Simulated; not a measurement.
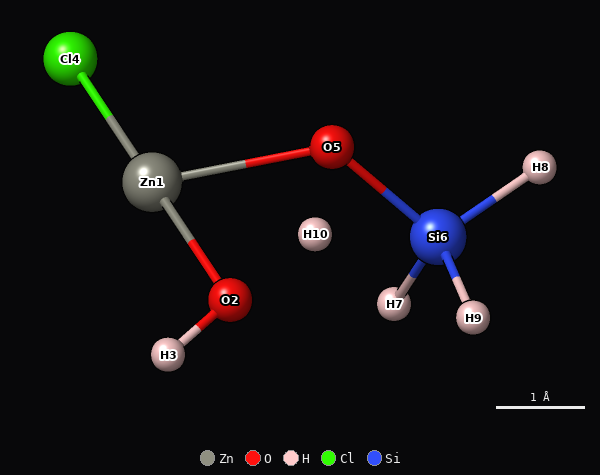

The starting structure (ball-and-stick view, seen at a tilt; atoms are numbered from 1 in the order of the input). Sticks mark near contacts. Bond lengths as drawn: Cl–Zn 2.24 Å, H–O 1.01 Å, H–Si 1.46 Å, O–Si 1.68 Å and O–Zn 2.09 to 2.14 Å.

Run report: ZnSiH$_{5}$ClO$_{2}$, geometry relaxation

The run: geometry relaxation of ZnSiH$_{5}$ClO$_{2}$. Method and program: RKS PBE0-D4/def2-SVP.

The input holds or restrains some coordinates. It belongs to a series of runs on one base structure; here: pulled along the bonds that form and break, towards end B. Figures and captions count atoms from 1; the log counts them from 0 in places.

The program's output
```
The last accepted step is kept in [file] (removed where the run ends without a failure and the disk answers)
Engine: dft, aarch64-unknown-linux-gnu
Functional definition: PBE0
  parameter a = 0.25
  parameter kappa = 0.804
  parameter beta = 0.06672455060314922
  exchange = (1 - a)*pbe_x(kappa = kappa, mu = beta*pi^2/3) + a*exact_x
  correlation = pbe_c(beta = beta)
1214 factors; integrals over basis functions are off by at most 6.5e-4 eV
mean field evaluation 1: about -72953.4373 eV, gradient 6.7e1 eV
mean field evaluation 2: about -72932.4527 eV, gradient 1.2e2 eV
mean field evaluation 4: about -72961.4219 eV, gradient 8.1e0 eV
mean field evaluation 8: about -72961.6120 eV, gradient 7.1e-1 eV
mean field evaluation 16: about -72961.6130 eV, gradient 6.8e-5 eV
mean field -72961.61301901 eV, -2681.2898232911 hartree, gradient 6.8e-5 eV, S^2 0.000000; 0 other end points of the search recorded, 0 dependent functions left out
the calculation of the forces begins
reference -72961.61305559 eV, -2681.2898246355 hartree; 41, 41 occupied and 79, 79 virtual orbitals, 1214 factors
relax step   1: F+E_penalty+E_count = -72961.80539443 eV  Δ(F+E_penalty+E_count) = +0.000e0 eV  max|allowed force component| = 2.910e0 eV/Å  E_restraint = 25.18807404 eV  max|allowed force component, restraints' pulls added| = 2.285e1 eV/Å  Δτ_max = 0.0000 Å  (28 SCF iters, accepted)
  distance Zn 0 - O 4 = 2.0900 Å
  distance H 9 - O 1 = 1.3063 Å
  distance Zn 0 - O 1 = 2.1400 Å
  distance H 9 - O 4 = 1.3274 Å
these checks for a lower state are left out or cut short: starts, cluster_reference, orbital_swaps, neighbouring_geometries, increment
1214 factors; integrals over basis functions are off by at most 7.1e-4 eV
mean field -72961.02524026 eV, -2681.2682228205 hartree, gradient 1.1e-5 eV, S^2 0.000000; 0 other end points of the search recorded, 0 dependent functions left out
[... from here on the field's lines of each further geometry are left out, up to the last ...]
relax step   2: F+E_penalty+E_count = -72961.21714610 eV  Δ(F+E_penalty+E_count) = +5.882e-1 eV  max|allowed force component| = 2.644e0 eV/Å  E_restraint = 10.69218468 eV  max|allowed force component, restraints' pulls added| = 1.611e1 eV/Å  Δτ_max = 0.1948 Å  (38 SCF iters, accepted)
relax step   3: F+E_penalty+E_count = -72961.28330960 eV  Δ(F+E_penalty+E_count) = -6.616e-2 eV  max|allowed force component| = 2.260e0 eV/Å  E_restraint = 3.03344758 eV  max|allowed force component, restraints' pulls added| = 9.184e0 eV/Å  Δτ_max = 0.1949 Å  (39 SCF iters, accepted)
relax step   4: F+E_penalty+E_count = -72961.53398558 eV  Δ(F+E_penalty+E_count) = -2.507e-1 eV  max|allowed force component| = 6.457e0 eV/Å  E_restraint = 0.07025164 eV  max|allowed force component, restraints' pulls added| = 5.314e0 eV/Å  Δτ_max = 0.1946 Å  (33 SCF iters, accepted)
relax step   5: F+E_penalty+E_count = -72962.14744156 eV  Δ(F+E_penalty+E_count) = -6.135e-1 eV  max|allowed force component| = 1.750e0 eV/Å  E_restraint = 0.03031608 eV  max|allowed force component, restraints' pulls added| = 2.093e0 eV/Å  Δτ_max = 0.2000 Å  (32 SCF iters, accepted)
relax step   6: F+E_penalty+E_count = -72962.79894087 eV  Δ(F+E_penalty+E_count) = -6.515e-1 eV  max|allowed force component| = 1.673e0 eV/Å  E_restraint = 0.05274041 eV  max|allowed force component, restraints' pulls added| = 2.706e0 eV/Å  Δτ_max = 0.1948 Å  (30 SCF iters, accepted)
relax step   7: F+E_penalty+E_count = -72963.13783693 eV  Δ(F+E_penalty+E_count) = -3.389e-1 eV  max|allowed force component| = 1.198e0 eV/Å  E_restraint = 0.01538067 eV  max|allowed force component, restraints' pulls added| = 1.841e0 eV/Å  Δτ_max = 0.2000 Å  (30 SCF iters, accepted)
relax step   8: F+E_penalty+E_count = -72963.34810710 eV  Δ(F+E_penalty+E_count) = -2.103e-1 eV  max|allowed force component| = 1.362e0 eV/Å  E_restraint = 0.00373508 eV  max|allowed force component, restraints' pulls added| = 1.011e0 eV/Å  Δτ_max = 0.2000 Å  (30 SCF iters, accepted)
relax step   9: F+E_penalty+E_count = -72963.44217197 eV  Δ(F+E_penalty+E_count) = -9.406e-2 eV  max|allowed force component| = 1.160e0 eV/Å  E_restraint = 0.00813313 eV  max|allowed force component, restraints' pulls added| = 4.860e-1 eV/Å  Δτ_max = 0.2000 Å  (30 SCF iters, accepted)
relax step  10: F+E_penalty+E_count = -72963.48761026 eV  Δ(F+E_penalty+E_count) = -4.544e-2 eV  max|allowed force component| = 9.477e-1 eV/Å  E_restraint = 0.01358454 eV  max|allowed force component, restraints' pulls added| = 1.074e-1 eV/Å  Δτ_max = 0.1459 Å  (31 SCF iters, accepted)
relax step  11: F+E_penalty+E_count = -72963.46191868 eV  Δ(F+E_penalty+E_count) = +2.569e-2 eV  max|allowed force component| = 1.317e0 eV/Å  E_restraint = 0.00904818 eV  max|allowed force component, restraints' pulls added| = 1.317e0 eV/Å  Δτ_max = 0.1925 Å  (30 SCF iters, rejected (line search))
relax step  12: F+E_penalty+E_count = -72963.49512288 eV  Δ(F+E_penalty+E_count) = -7.513e-3 eV  max|allowed force component| = 9.451e-1 eV/Å  E_restraint = 0.01353140 eV  max|allowed force component, restraints' pulls added| = 4.378e-1 eV/Å  Δτ_max = 0.0941 Å  (30 SCF iters, accepted)
the calculation of the forces begins
reference -72963.32665552 eV, -2681.3527982714 hartree; 41, 41 occupied and 79, 79 virtual orbitals, 1214 factors
relax step  13: F+E_penalty+E_count = -72963.50343899 eV  Δ(F+E_penalty+E_count) = -8.316e-3 eV  max|allowed force component| = 9.160e-1 eV/Å  E_restraint = 0.01331715 eV  max|allowed force component, restraints' pulls added| = 8.595e-2 eV/Å  Δτ_max = 0.1000 Å  (30 SCF iters, accepted)
```

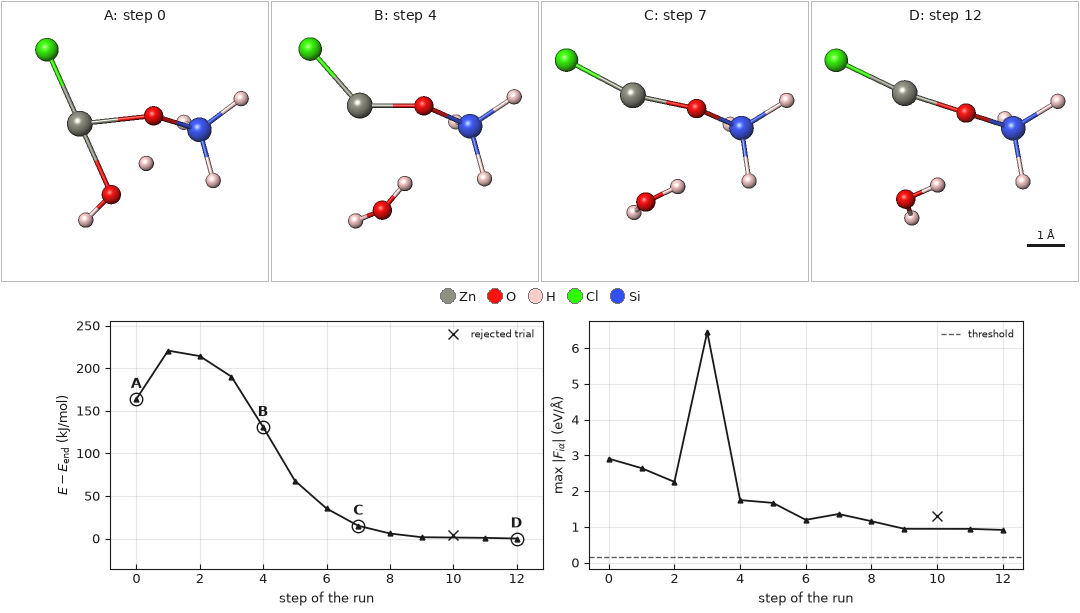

Frames of the restrained relaxation (ball-and-stick view, seen at a tilt) above the curves, on which the letters mark them (the first geometry is step 0 here and step 1 in the log).

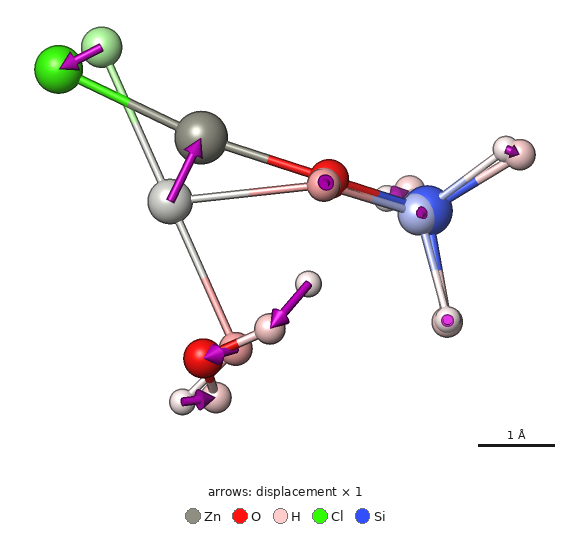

Start (faint) and end (solid) with the displacements as pink arrows, at true length (ball-and-stick view, seen at a tilt). The two geometries are laid on each other by the best rigid fit. After 12 geometry steps the energy has fallen by 163.8 kJ/mol. The largest force component goes from 2.9 to 0.92 eV/Å. The line search rejected the trial step at point 10 (counted from 0) and went back. The largest move after the best rigid fit is that of Zn1, 0.94 Å. Largest moves by element: Zn 0.94 Å, H 0.88 Å, Cl 0.64 Å, O 0.60 Å, Si 0.16 Å. Among the contacts that change: Zn1–O2 2.140 → 2.974 Å, O2–H10 1.306 → 0.985 Å, Zn1–O5 2.090 → 1.787 Å, Zn1–Cl4 2.240 → 2.095 Å. New bonds form: O2–H10 (1.31 → 0.99 Å). Bonds break: Zn1–O2 (2.14 → 2.97 Å). Among the angles that change: Cl4–Zn1–O5 108.4° → 172.3°, Zn1–O5–Si6 125.0° → 140.1°, O5–Si6–H7 109.5° → 112.1°. (Atoms are counted from 1 in the order of the input.)

```
  distance Zn 0 - O 4 = 1.7867 Å
  distance H 9 - O 1 = 0.9850 Å
  distance Zn 0 - O 1 = 2.9741 Å
  distance H 9 - O 4 = 2.2094 Å
1214 factors; integrals over basis functions are off by at most 9.4e-4 eV
mean field -72963.32661762 eV, -2681.3527968786 hartree, gradient 2.0e-5 eV, S^2 0.000000; 1 other end points of the search recorded, 0 dependent functions left out
the calculation of the forces begins
reference -72963.32665552 eV, -2681.3527982714 hartree; 41, 41 occupied and 79, 79 virtual orbitals, 1214 factors
Total energy: -72963.50347689 eV, -2681.3592963369 hartree
Atom 0 at     0.692599     0.163597    -0.583792 Å, force    -0.129475     0.053160     0.452043 eV/Å
Atom 1 at    -0.464417     0.337248     2.150484 Å, force     0.915983     0.135853    -0.379200 eV/Å
Atom 2 at    -0.452919    -0.518482     2.597307 Å, force     0.016751     0.085947    -0.026023 eV/Å
Atom 3 at    -0.672036     0.080759    -2.171233 Å, force     0.014457    -0.014511     0.011592 eV/Å
Atom 4 at     2.015233     0.314827     0.607900 Å, force    -0.107787     0.019978    -0.041606 eV/Å
Atom 5 at     3.112185    -0.618728     1.399281 Å, force     0.020048    -0.017161     0.024858 eV/Å
Atom 6 at     3.111571    -2.034615     0.901793 Å, force     0.000567    -0.003054    -0.005715 eV/Å
Atom 7 at     4.493870    -0.070481     1.258427 Å, force     0.011520    -0.002678     0.000204 eV/Å
Atom 8 at     2.768343    -0.658664     2.860698 Å, force     0.011204    -0.011130    -0.008147 eV/Å
Atom 9 at     0.480271     0.615738     2.168236 Å, force    -0.753267    -0.246405    -0.028006 eV/Å
Dipole moment:     0.259797    -0.231559     0.263852 e Å
```

Trajectory as extended XYZ (Å, eV, eV/Å), 11 of the 13 frames kept, from step=1 to step=13
```
10
Properties=species:S:1:pos:R:3:forces:R:3 step=1 energy=-72961.80539
Zn    0.0000    0.0000    0.0000    1.2395   0.3986   0.3022
O     0.0000    0.0000    2.1400   -1.9308  -0.6099  -2.2579
H    -0.9095   -0.2814    2.4771    2.3671   0.6558  -0.0901
Cl    0.0000    0.0000   -2.2400   -0.3905  -0.1165   1.4407
O     1.9128    0.5243    0.6590   -1.7757  -0.8553   2.9103
Si    2.9852   -0.5146    1.4290    0.5146   0.2533  -0.9892
H     2.7738   -1.8770    0.9485   -0.0724  -0.7220  -0.1260
H     4.3557   -0.1038    1.1381    0.6083   0.1118  -0.0802
H     2.7594   -0.4673    2.8707   -0.0861   0.0119   0.6785
H     1.2073    0.3310    1.7667   -0.4741   0.8723  -1.7881
10
Properties=species:S:1:pos:R:3:forces:R:3 step=2 energy=-72961.21715
Zn    0.0987    0.0272   -0.1513    1.8738   0.4774   1.6509
O     0.0182    0.0061    2.2886    0.7164   0.2560  -2.4710
H    -0.8980   -0.2798    2.4972    1.5767   0.4050   0.1054
Cl   -0.0043   -0.0014   -2.2530   -0.5729  -0.1358  -0.2163
O     1.9195    0.5043    0.5342   -0.9549  -1.1103   2.3532
Si    2.9795   -0.5030    1.4075   -0.3633   0.6472  -1.4141
H     2.7740   -1.8850    0.9479    0.0031  -0.5808  -0.0060
H     4.3635   -0.1025    1.1365    0.4964   0.1160  -0.0227
H     2.7570   -0.4648    2.8719   -0.1311   0.1193   0.2794
H     1.0766    0.3100    1.9096   -2.6441  -0.1940  -0.2589
10
Properties=species:S:1:pos:R:3:forces:R:3 step=3 energy=-72961.28331
Zn    0.1975    0.0508   -0.2569    2.1115   0.4855   2.2602
O     0.0403    0.0151    2.4062   -0.1456   0.0168  -0.4629
H    -0.8836   -0.2766    2.5022    1.4758   0.3976  -0.3732
Cl   -0.0156   -0.0035   -2.2715   -0.8853  -0.1898  -1.6910
O     1.9332    0.4847    0.4168   -0.1105  -1.2095   2.0917
Si    2.9687   -0.4912    1.3838   -0.6930   0.7607  -1.6364
H     2.7748   -1.8922    0.9487    0.0276  -0.4404   0.0620
H     4.3686   -0.1007    1.1367    0.3206   0.1210  -0.0028
H     2.7543   -0.4616    2.8705   -0.2143   0.2383  -0.1033
H     0.9464    0.2864    2.0526   -1.8869  -0.1801  -0.1442
10
Properties=species:S:1:pos:R:3:forces:R:3 step=5 energy=-72962.14744
Zn    0.4428    0.0935   -0.3373    0.5495   0.2466  -0.0523
O    -0.1545    0.1549    2.5687    0.1063   1.7141   0.9420
H    -0.9060   -0.4232    2.4940    0.7041  -0.6088  -0.9104
Cl   -0.1744   -0.0084   -2.3239   -0.6657  -0.1370  -0.3249
O     2.0314    0.4635    0.4053    0.4823  -0.7154   1.7503
Si    3.0436   -0.5247    1.3377   -0.4261   0.5704  -0.5302
H     2.8324   -1.9469    0.9384    0.0363  -0.1592   0.0043
H     4.4557   -0.1268    1.1106    0.1150  -0.0005  -0.0696
H     2.8192   -0.4633    2.8345   -0.1733   0.1479  -0.3208
H     0.6944    0.3927    2.1610   -0.7284  -1.0579  -0.4883
10
Properties=species:S:1:pos:R:3:forces:R:3 step=6 energy=-72962.79894
Zn    0.5083    0.1321   -0.3344    0.1711   0.2691  -0.7561
O    -0.2540    0.3172    2.6098   -0.2424  -0.9109  -1.2212
H    -0.8098   -0.4930    2.3938    1.6726   1.3499   0.3008
Cl   -0.2644   -0.0266   -2.3009   -0.3456  -0.0716   0.3257
O     2.0629    0.4607    0.4731    0.0547  -0.4205   1.0240
Si    3.0748   -0.5396    1.3447   -0.1899   0.2103  -0.6996
H     2.8445   -1.9712    0.9402    0.1116   0.0368   0.0455
H     4.4792   -0.1302    1.1017    0.1679  -0.0702  -0.0240
H     2.8028   -0.4464    2.7932   -0.1165   0.0281   0.3878
H     0.6404    0.3082    2.1680   -1.2834  -0.4211   0.6170
10
Properties=species:S:1:pos:R:3:forces:R:3 step=7 energy=-72963.13784
Zn    0.5383    0.2916   -0.4225    0.4205  -0.0049  -0.0256
O    -0.3039    0.3564    2.4749    0.3310  -1.0264  -1.1601
H    -0.7644   -0.5164    2.3621    1.0094   1.0939   0.2419
Cl   -0.4548   -0.0506   -2.2447   -0.2601   0.0566   0.1593
O     2.0703    0.4131    0.4986    0.0049  -0.2749   0.6624
Si    3.1118   -0.5489    1.3717   -0.4379   0.1288  -0.5350
H     2.9054   -1.9905    0.9871    0.1420   0.0600   0.0518
H     4.5277   -0.1423    1.1482    0.0211  -0.0226  -0.0290
H     2.8132   -0.4457    2.8314   -0.0333   0.0309   0.1171
H     0.6410    0.2444    2.1822   -1.1976  -0.0414   0.5171
10
Properties=species:S:1:pos:R:3:forces:R:3 step=8 energy=-72963.34811
Zn    0.6251    0.2915   -0.5449    0.2013   0.0324   0.3958
O    -0.2384    0.3469    2.3100    1.0738  -0.6927  -0.6729
H    -0.5894   -0.5597    2.3599    0.2278   0.4135   0.1247
Cl   -0.6428   -0.0047   -2.1941   -0.0601   0.0487   0.1301
O     2.0749    0.4259    0.5040   -0.0735  -0.3096   0.0195
Si    3.0578   -0.5566    1.3973   -0.1025   0.4208  -0.2851
H     2.9148   -2.0005    1.0354    0.0019  -0.0882  -0.0117
H     4.4805   -0.1401    1.2284    0.0281  -0.0697   0.0811
H     2.6537   -0.4096    2.8369    0.0648  -0.0893   0.0504
H     0.7485    0.2182    2.2563   -1.3617   0.3342   0.1682
10
Properties=species:S:1:pos:R:3:forces:R:3 step=9 energy=-72963.44217
Zn    0.6467    0.2573   -0.5850   -0.0515  -0.0121   0.3743
O    -0.3079    0.3456    2.2336    1.0953  -0.3036  -0.5132
H    -0.4802   -0.5965    2.3905    0.1091   0.3300   0.0577
Cl   -0.7424    0.0568   -2.1553    0.0822   0.0450   0.1642
O     2.0655    0.3509    0.5017   -0.0721  -0.0680  -0.0809
Si    3.0745   -0.5827    1.4033    0.0061   0.1137  -0.0066
H     3.0133   -2.0328    1.0243   -0.0002  -0.0007  -0.0083
H     4.4929   -0.1163    1.3010   -0.0679  -0.0328   0.0028
H     2.6400   -0.4764    2.8416    0.0590  -0.0605  -0.0187
H     0.6823    0.4055    2.2335   -1.1599  -0.0110   0.0286
10
Properties=species:S:1:pos:R:3:forces:R:3 step=11 energy=-72963.46192 accepted=F
Zn    0.7065    0.2093   -0.5990   -0.0830  -0.0587   0.4696
O    -0.4774    0.3150    2.1283    1.1894  -1.0110   0.3496
H    -0.4768   -0.5254    2.6644    0.0514   1.3172  -0.8595
Cl   -0.6994    0.0913   -2.1455    0.0077   0.0146  -0.0169
O     2.0555    0.3206    0.5687   -0.1815   0.0481   0.0157
Si    3.1231   -0.6135    1.4008   -0.0406  -0.0285   0.0166
H     3.1025   -2.0395    0.9361    0.0246  -0.0057  -0.0307
H     4.5112   -0.0802    1.2677    0.0117  -0.0184   0.0117
H     2.7591   -0.6370    2.8608    0.0097   0.0385  -0.0554
H     0.4803    0.5706    2.1067   -0.9892  -0.2961   0.0992
10
Properties=species:S:1:pos:R:3:forces:R:3 step=12 energy=-72963.49512
Zn    0.6927    0.1996   -0.6119   -0.0919   0.0081   0.5345
O    -0.4140    0.3327    2.1440    0.9451  -0.3044  -0.1639
H    -0.4615   -0.5426    2.5665    0.0072   0.4318  -0.1916
Cl   -0.7202    0.0860   -2.1525    0.0076   0.0033  -0.0179
O     2.0331    0.3196    0.5636   -0.0396  -0.0005  -0.0388
Si    3.0999   -0.6066    1.4043   -0.0098  -0.0023  -0.0251
H     3.0922   -2.0362    0.9492   -0.0055  -0.0052  -0.0068
H     4.4935   -0.0839    1.2848    0.0027   0.0075  -0.0043
H     2.7211   -0.6011    2.8587    0.0059  -0.0077  -0.0116
H     0.5480    0.5436    2.1825   -0.8216  -0.1305  -0.0746
10
Properties=species:S:1:pos:R:3:forces:R:3 step=13 energy=-72963.50344
Zn    0.6926    0.1636   -0.5838   -0.1295   0.0532   0.4520
O    -0.4644    0.3372    2.1505    0.9160   0.1359  -0.3792
H    -0.4529   -0.5185    2.5973    0.0168   0.0859  -0.0260
Cl   -0.6720    0.0808   -2.1712    0.0145  -0.0145   0.0116
O     2.0152    0.3148    0.6079   -0.1078   0.0200  -0.0416
Si    3.1122   -0.6187    1.3993    0.0200  -0.0172   0.0249
H     3.1116   -2.0346    0.9018    0.0006  -0.0031  -0.0057
H     4.4939   -0.0705    1.2584    0.0115  -0.0027   0.0002
H     2.7683   -0.6587    2.8607    0.0112  -0.0111  -0.0081
H     0.4803    0.6157    2.1682   -0.7533  -0.2464  -0.0280
```

The run was set up as follows.

The input
```yaml
crystal:
  periodic: [false, false, false]
  atoms:
    - { symbol: Zn, position_ang: [0.0, 0.0, 0.0] }
    - { symbol: O, position_ang: [0.0, 0.0, 2.14] }
    - { symbol: H, position_ang: [-0.9095, -0.2814, 2.4771] }
    - { symbol: Cl, position_ang: [0.0, 0.0, -2.24] }
    - { symbol: O, position_ang: [1.9128, 0.5243, 0.659] }
    - { symbol: Si, position_ang: [2.9852, -0.5146, 1.429] }
    - { symbol: H, position_ang: [2.7738, -1.877, 0.9485] }
    - { symbol: H, position_ang: [4.3557, -0.1038, 1.1381] }
    - { symbol: H, position_ang: [2.7594, -0.4673, 2.8707] }
    - { symbol: H, position_ang: [1.2073, 0.331, 1.7667] }
basis:
  gaussian: { orbitals: def2-SVP }
hamiltonian:
  xc: pbe0
  dispersion: d4
relax:
  f_tol: 0.15
  max_steps: 25
  restrain:
    - { distance: [0, 4], at: 1.79, k: 30.0 }
    - { distance: [9, 1], at: 1.01, k: 30.0 }
    - { distance: [0, 1], at: 2.99, k: 30.0 }
    - { distance: [9, 4], at: 2.21, k: 30.0 }
```

Command:
```bash
dft run input.yaml --threads 4 --pin off --max-ram 5120MiB --backend cpu --events-out ev --progress --plain --runs-dir out
```

Key numbers

```csv
quantity,value
outcome,converged under the restraints of the input
total energy,−72963.5035 eV
mean-field energy,−72963.3267 eV
"largest force (length of the vector) at the end, held atoms and coordinates included",1.001 eV/Å
hardware,"4 threads of Arm Neoverse V1, 24 GiB of memory available, shared host"
wall time,35 s (CPU time 2.1 min)
peak memory,0.32 GiB
```
